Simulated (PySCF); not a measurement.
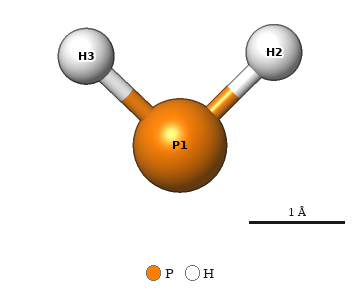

Figure 1. The structure as given in the input (ball-and-stick view, seen at a tilt; atoms are numbered from 1 in the order of the input). Bond lengths as drawn: H–P 1.39 Å.

## Geometry relaxation of PH2

The run: geometry relaxation of PH2, multiplicity 2, SMILES [PH2]. Method and program: CAM-B3LYP/6-31G*, UKS (PySCF 2.14.0).

The geometry comes from this level: GFN2-xTB. Figures and captions count atoms from 1; the log counts them from 0 in places.

What the program printed
```
#|     Arguments passed to driver run_optimizer():      |#
convergence_set           GAU_TIGHT
customengine              <pyscf.geomopt.geometric_solver.PySCFEngine object>
maxiter                   60
----------------------------------------------------------
Custom engine selected.
Bonds will be generated from interatomic distances less than 1.20 times sum of covalent radii
9 internal coordinates being used (instead of 9 Cartesians)
Internal coordinate system (atoms numbered from 1):
Distance 1-2
Distance 1-3
Angle 2-1-3
Translation-X 1-3
Translation-Y 1-3
Translation-Z 1-3
Rotation-A 1-3
Rotation-B 1-3
Rotation-C 1-3
<class 'geometric.internal.Distance'> : 2
<class 'geometric.internal.Angle'> : 1
<class 'geometric.internal.TranslationX'> : 1
<class 'geometric.internal.TranslationY'> : 1
<class 'geometric.internal.TranslationZ'> : 1
<class 'geometric.internal.RotationA'> : 1
<class 'geometric.internal.RotationB'> : 1
<class 'geometric.internal.RotationC'> : 1
> ===== Optimization Info: ====
> Job type: Energy minimization
> Maximum number of optimization cycles: 60
> Initial / maximum trust radius (Angstrom): 0.100 / 0.300
> Convergence Criteria:
> Will converge when all 5 criteria are reached:
>  |Delta-E| < 1.00e-06
>  RMS-Grad  < 1.00e-05
>  Max-Grad  < 1.50e-05
>  RMS-Disp  < 4.00e-05
>  Max-Disp  < 6.00e-05
> === End Optimization Info ===

Geometry optimization cycle 1
Cartesian coordinates (Angstrom)
 Atom        New coordinates             dX        dY        dZ
   P   0.514470  -0.302750   0.252680    0.000000  0.000000  0.000000
   H   0.111510   1.027360   0.172420   -0.000000  0.000000  0.000000
   H  -0.625980  -0.724620  -0.425100    0.000000  0.000000  0.000000

WARN: Mole.unit (angstrom) is changed to Bohr

WARN: HOMO -0.212856514711519 >= LUMO -0.212856514711519

converged SCF energy = -342.482928200535  <S^2> = 0.75394899  2S+1 = 2.0039451
--------------- DFUKS_Scanner gradients ---------------
         x                y                z
0 P    -0.0148713309     0.0087476048    -0.0073043822
1 H     0.0033455183    -0.0140869856     0.0003385427
2 H     0.0115258549     0.0053394434     0.0069657271
----------------------------------------------
cycle 1: E = -342.482928201  dE = -342.483  norm(grad) = 0.0277607
Step    0 : Gradient = 1.603e-02/1.874e-02 (rms/max) Energy = -342.4829282005
Hessian Eigenvalues: 5.00000e-02 5.00000e-02 5.00000e-02 ... 1.60000e-01 2.26550e-01 2.26556e-01

Geometry optimization cycle 2
Cartesian coordinates (Angstrom)
 Atom        New coordinates             dX        dY        dZ
   P   0.522434  -0.307431   0.256593    0.007964 -0.004681  0.003913
   H   0.119519   1.058193   0.180183    0.008009  0.030833  0.007763
   H  -0.641954  -0.750774  -0.436773   -0.015974 -0.026154 -0.011673
converged SCF energy = -342.483784505672  <S^2> = 0.75396686  2S+1 = 2.0039629
--------------- DFUKS_Scanner gradients ---------------
         x                y                z
0 P     0.0002163696    -0.0001273324     0.0001063688
1 H     0.0002323109     0.0008721384     0.0002225256
2 H    -0.0004487304    -0.0007447893    -0.0003290048
----------------------------------------------
cycle 2: E = -342.483784506  dE = -0.000856305  norm(grad) = 0.00134267
Step    1 : Displace = 2.739e-02/3.279e-02 (rms/max) Trust = 1.000e-01 (=) Grad = 7.752e-04/9.297e-04 (rms/max) E (change) = -342.4837845057 (-8.563e-04) Quality = 0.907
Hessian Eigenvalues: 5.00000e-02 5.00000e-02 5.00000e-02 ... 1.61541e-01 2.26553e-01 2.38755e-01

Geometry optimization cycle 3
Cartesian coordinates (Angstrom)
 Atom        New coordinates             dX        dY        dZ
   P   0.524177  -0.308453   0.257449    0.001743 -0.001023  0.000856
   H   0.116700   1.054087   0.178182   -0.002818 -0.004105 -0.002002
   H  -0.640877  -0.745646  -0.435624    0.001077  0.005127  0.001149
converged SCF energy = -342.483792444186  <S^2> = 0.75397009  2S+1 = 2.0039662
--------------- DFUKS_Scanner gradients ---------------
         x                y                z
0 P     0.0001402575    -0.0000826209     0.0000689601
1 H    -0.0000623088     0.0000595398    -0.0000283017
2 H    -0.0000779764     0.0000231096    -0.0000407466
----------------------------------------------
cycle 3: E = -342.483792444  dE = -7.93851e-06  norm(grad) = 0.000218534
Step    2 : Displace = 4.560e-03/5.365e-03 (rms/max) Trust = 1.414e-01 (+) Grad = 1.262e-04/1.768e-04 (rms/max) E (change) = -342.4837924442 (-7.939e-06) Quality = 0.960
Hessian Eigenvalues: 5.00000e-02 5.00000e-02 5.00000e-02 ... 1.80481e-01 2.22514e-01 2.26553e-01

Geometry optimization cycle 4
Cartesian coordinates (Angstrom)
 Atom        New coordinates             dX        dY        dZ
   P   0.523903  -0.308289   0.257315   -0.000274  0.000164 -0.000134
   H   0.116919   1.054209   0.178319    0.000219  0.000122  0.000138
   H  -0.640821  -0.745933  -0.435625    0.000056 -0.000287 -0.000001
converged SCF energy = -342.483792522569  <S^2> = 0.75396952  2S+1 = 2.0039656
--------------- DFUKS_Scanner gradients ---------------
         x                y                z
0 P     0.0000011979    -0.0000008183     0.0000006549
1 H    -0.0000002782     0.0000008563    -0.0000002188
2 H    -0.0000009482    -0.0000000109    -0.0000005267
----------------------------------------------
cycle 4: E = -342.483792523  dE = -7.83829e-08  norm(grad) = 2.13746e-06
Step    3 : Displace = 3.092e-04/3.469e-04 (rms/max) Trust = 2.000e-01 (+) Grad = 1.234e-06/1.592e-06 (rms/max) E (change) = -342.4837925226 (-7.838e-08) Quality = 1.007
Hessian Eigenvalues: 4.99976e-02 5.00000e-02 5.00000e-02 ... 1.79861e-01 2.21726e-01 2.26553e-01

Geometry optimization cycle 5
Cartesian coordinates (Angstrom)
 Atom        New coordinates             dX        dY        dZ
   P   0.523903  -0.308286   0.257315   -0.000000  0.000003  0.000000
   H   0.116915   1.054209   0.178320   -0.000004 -0.000000  0.000001
   H  -0.640816  -0.745937  -0.435623    0.000005 -0.000004  0.000001
converged SCF energy = -342.483792522577  <S^2> = 0.75396951  2S+1 = 2.0039656
--------------- DFUKS_Scanner gradients ---------------
         x                y                z
0 P    -0.0000000405    -0.0000000808     0.0000000314
1 H     0.0000001330     0.0000000192    -0.0000000615
2 H    -0.0000001224     0.0000000892    -0.0000000611
----------------------------------------------
cycle 5: E = -342.483792523  dE = -7.90124e-12  norm(grad) = 2.40158e-07
```

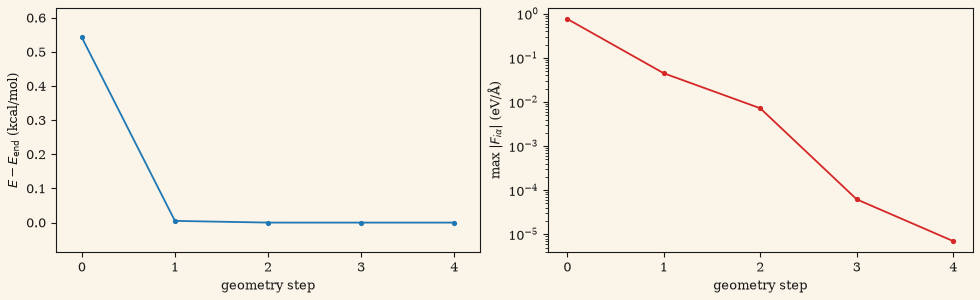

Figure 2. Progress of the relaxation, step by step (steps are counted from 0).

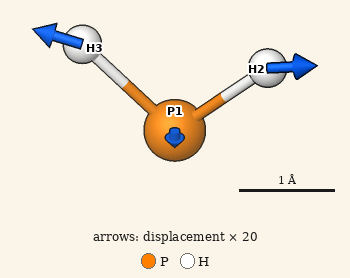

Figure 3. The starting structure with the displacements as blue arrows, magnified 20 times (ball-and-stick view, seen at a tilt). The two geometries are laid on each other by the best rigid fit. The largest moves after the best rigid fit, 0.028 Å, are those of H2 and H3. Largest moves by element: H 0.028 Å, P 0.012 Å. Distances before and after: P1–H2 1.392 → 1.424 Å. After 4 geometry steps the energy has fallen by 0.54 kcal/mol. The largest force component goes from 0.76 to under 0.0001 eV/Å. (Atoms are counted from 1 in the order of the input.)

```
Step    4 : Displace = 1.569e-06/2.217e-06 (rms/max) Trust = 2.828e-01 (+) Grad = 1.387e-07/1.633e-07 (rms/max) E (change) = -342.4837925226 (-7.901e-12) Quality = 1.160
Hessian Eigenvalues: 4.99976e-02 5.00000e-02 5.00000e-02 ... 1.79861e-01 2.21726e-01 2.26553e-01
Converged! =D

converged: True
P           0.52390301       -0.30828634        0.25731548
H           0.11691528        1.05420911        0.17832043
H          -0.64081639       -0.74593701       -0.43562343

WARN: HOMO -0.211326340523557 >= LUMO -0.211326340523557

converged SCF energy = -342.483792522577  <S^2> = 0.75396953  2S+1 = 2.0039656
E(CAM-B3LYP) = -342.483792523
```

Trajectory as extended XYZ (Å, eV, eV/Å), 5 frames, from step=0 to step=4
```
3
Properties=species:S:1:pos:R:3:forces:R:3 step=0 energy=-9319.43524
P     0.5145   -0.3028    0.2527    0.7647  -0.4498   0.3756
H     0.1115    1.0274    0.1724   -0.1720   0.7244  -0.0174
H    -0.6260   -0.7246   -0.4251   -0.5927  -0.2746  -0.3582
3
Properties=species:S:1:pos:R:3:forces:R:3 step=1 energy=-9319.45854
P     0.5224   -0.3074    0.2566   -0.0111   0.0065  -0.0055
H     0.1195    1.0582    0.1802   -0.0119  -0.0448  -0.0114
H    -0.6420   -0.7508   -0.4368    0.0231   0.0383   0.0169
3
Properties=species:S:1:pos:R:3:forces:R:3 step=2 energy=-9319.45876
P     0.5242   -0.3085    0.2574   -0.0072   0.0042  -0.0035
H     0.1167    1.0541    0.1782    0.0032  -0.0031   0.0015
H    -0.6409   -0.7456   -0.4356    0.0040  -0.0012   0.0021
3
Properties=species:S:1:pos:R:3:forces:R:3 step=3 energy=-9319.45876
P     0.5239   -0.3083    0.2573   -0.0001   0.0000   0.0000
H     0.1169    1.0542    0.1783    0.0000   0.0000   0.0000
H    -0.6408   -0.7459   -0.4356    0.0000   0.0000   0.0000
3
Properties=species:S:1:pos:R:3:forces:R:3 step=4 energy=-9319.45876
P     0.5239   -0.3083    0.2573    0.0000   0.0000   0.0000
H     0.1169    1.0542    0.1783    0.0000   0.0000   0.0000
H    -0.6408   -0.7459   -0.4356    0.0000   0.0000   0.0000
```

This output came from the following input.

Input file (run.py)
```python
from pyscf import gto, dft
from pyscf.geomopt.geometric_solver import kernel as optimise

mol = gto.Mole()
mol.atom = '''
P        0.514470      -0.302750       0.252680
H        0.111510       1.027360       0.172420
H       -0.625980      -0.724620      -0.425100
'''
mol.basis = '6-31g*'
mol.max_memory = 1860
mol.charge = 0
mol.verbose = 3
mol.spin = 1
mol.build()

mf = dft.UKS(mol)
mf.xc = 'cam-b3lyp'
mf = mf.density_fit(auxbasis='cc-pvtz-jkfit')
mf.conv_tol = 1e-10
mf.grids.level = 4
converged, mol_eq = optimise(mf, maxsteps=60, convergence_set='GAU_TIGHT')
print('converged:', converged)
print(mol_eq.tostring())

mf.reset(mol_eq)
mol = mol_eq
mf.kernel()
if not mf.converged:
    mf = mf.newton().run(mf.mo_coeff, mf.mo_occ)
e_tot = mf.e_tot
print('E(%s) = %.9f' % ('CAM-B3LYP', e_tot))
```

Launch command:
```bash
OMP_NUM_THREADS=1 python run.py
```

Summary

- outcome: converged
- total energy: −342.483793 hartree
- basis functions: 22
- ⟨S²⟩: 0.754
- dipole moment: 0.92 D
- hardware: 1 thread of Arm Neoverse V1, 24 GiB of memory available, shared host
- wall time: 11 s
- peak memory: 0.31 GiB
